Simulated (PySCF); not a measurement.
**C5H11OP: density, localisation and related maps**

```xyz
18

C    -2.1044   -0.2847    0.9421
C    -1.1124    0.0544    0.1338
C    -1.2887    0.7094   -1.1965
P     0.5738   -0.3266    0.7265
C     1.5527    1.2086    0.4867
C     1.2687   -1.5174   -0.4874
O     0.6239   -0.8287    2.1041
H    -1.8891   -0.7453    1.8922
H    -3.1414   -0.1153    0.6972
H    -0.7954    0.1343   -1.9787
H    -2.3459    0.7959   -1.4394
H    -0.8538    1.7082   -1.1880
H     1.1329    1.9800    1.1294
H     2.5669    0.9950    0.8200
H     1.5658    1.5459   -0.5446
H     1.2558   -1.1423   -1.5053
H     0.6891   -2.4362   -0.4203
H     2.2924   -1.7289   -0.1835
```

Geometry: GFN2-xTB.

The calculation used PBE0/pcSseg-1, SCF density, gas phase, non-relativistic in PySCF.

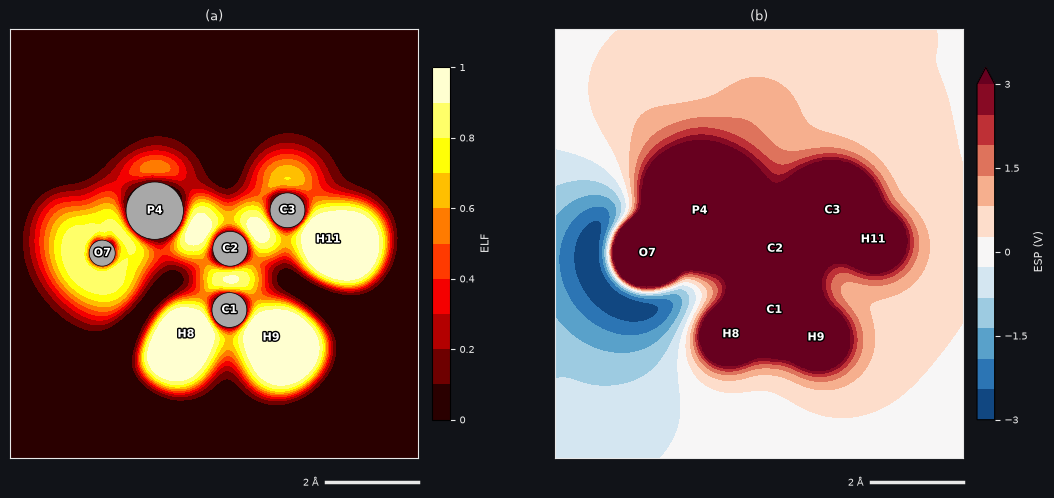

Figure 1. (a) ELF; (b) molecular electrostatic potential on the plane of atoms C2, C1 and H8. Grey discs cover the atomic cores in the ELF map.

Q: What does the map show?

A:
- The plane passes through C, P, O and H nuclei.
- C–C (1.32 Å): the ELF peaks at about 0.90 between the atoms (a multiple bond).
- P–O (1.47 Å): the ELF peaks at about 0.85 between the atoms (a polar covalent bond).
- C–P (1.83 Å): the ELF peaks at about 0.95 between the atoms; localised, covalent bonding.
- C–H (1.08 Å): the ELF climbs to about 1 towards the hydrogen, as it does in any bond to H; an ordinary covalent bond to hydrogen.
- C–C (1.49 Å): the ELF peaks at about 0.95 between the atoms (a covalent bond).
- The ELF also peaks beside O7, away from the bonds: lone-pair regions.
- In this plane, outside the dense part of the molecule, the potential is most negative (−2.9 V) near O7.

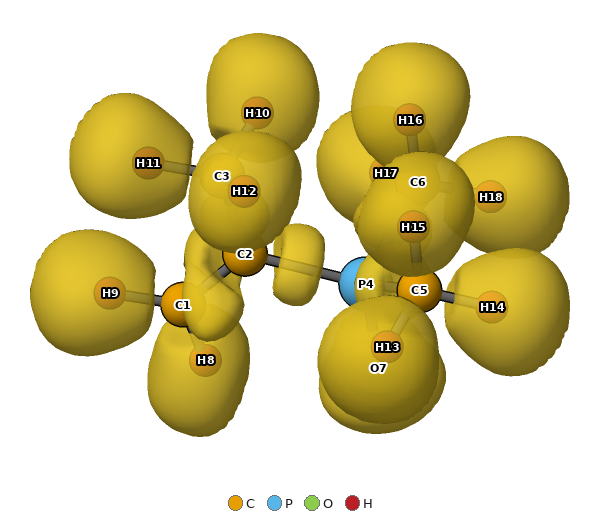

Figure 2. Isosurface of the ELF at 0.75 (yellow), seen from one side. Only the valence region is drawn (cores and ρ < 0.01 e/Å³ removed).

Q: Identify the bonds, lone pairs and shells in this picture.

A: The surface consists of two regions between bonded C–C atoms (shared pairs), three regions between bonded C–P atoms (shared pairs), eleven regions around hydrogen nuclei and one region wrapped around O (its lone pairs, merged into a ring or cap).

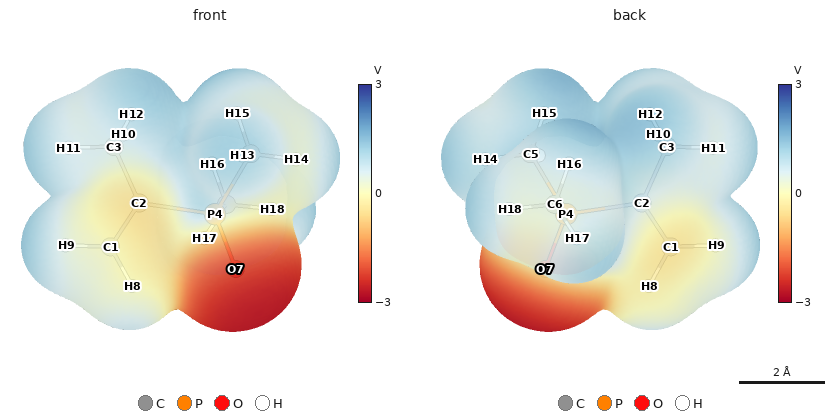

Figure 3. The molecular electrostatic potential painted on the density surface at 0.004 e/bohr³, seen from the front and from behind; the colour scale runs from red (negative) to blue (positive).

Q: Describe the electrostatic potential map.

A: The most negative region (about −2.7 V) lies over O7, the most positive (about +1.6 V) over the C, H and P atoms. O7 is a likely acceptor of a hydrogen bond.

The PBE0/pcSseg-1 NMR shielding run behind this (18 atoms in its input) took 1.9 min of wall time on one thread (processor not recorded).
